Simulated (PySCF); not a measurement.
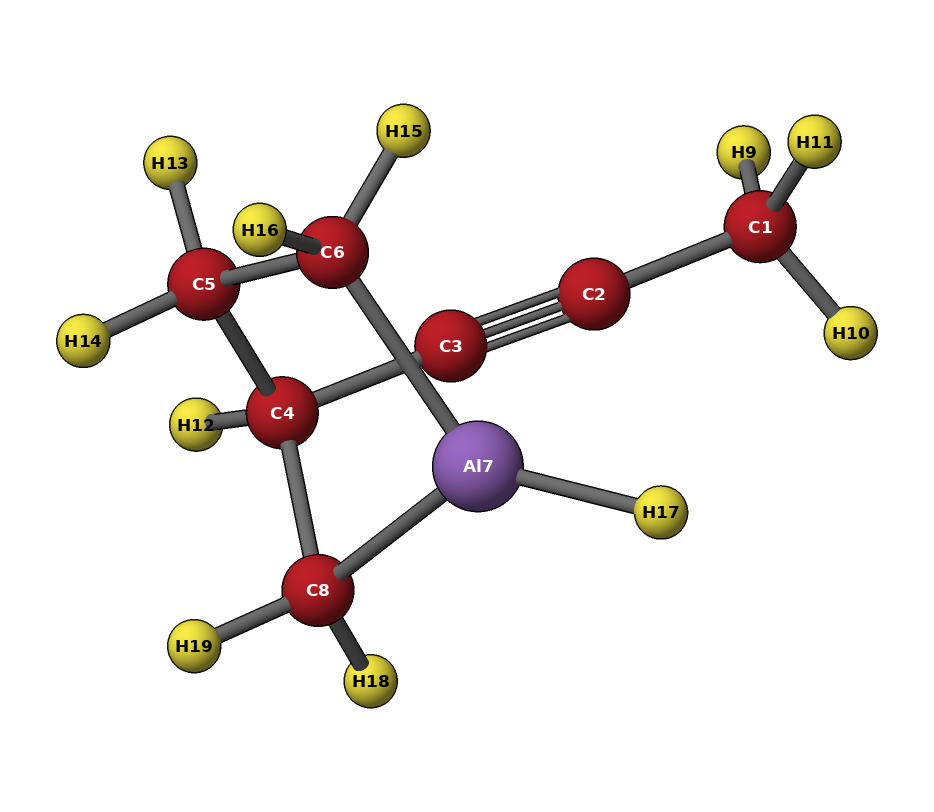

The questions are on isotropic NMR shieldings of the H atoms. The computed structure is the end point of a GFN2-xTB optimisation. No frequency run is at hand to confirm it as a minimum. Properties computed with GIAO PBE0/pcSseg-1 NMR shielding, non-relativistic, gas phase (PySCF 2.14.0).

Q: Which H atom is the most shielded (lowest chemical shift)?

A: H19 (31.42 ppm).

Q: Which H atom is the least shielded (highest chemical shift)?

A: H17 (26.34 ppm).

Q: How wide is the range of H shifts?

A: 5.08 ppm.

List the isotropic NMR shieldings of the H atoms.

| atom | σ (ppm) |
| --- | --- |
| H9 | 29.58 |
| H10 | 29.64 |
| H11 | 29.77 |
| H12 | 28.34 |
| H13 | 29.39 |
| H14 | 30.32 |
| H15 | 30.92 |
| H16 | 31.10 |
| H17 | 26.34 |
| H18 | 30.80 |
| H19 | 31.42 |

The geometry is semi-empirical. Around Al such bond lengths and angles can be off by a tenth of an ångström or more and by several degrees, and values that hang on the shape move with them.

The PBE0/pcSseg-1 NMR shielding run behind this (19 atoms in its input) took 25 s of wall time on one thread of Arm Neoverse V2, with a peak memory of 0.82 GiB. The host was shared with other jobs, which can slow a run.
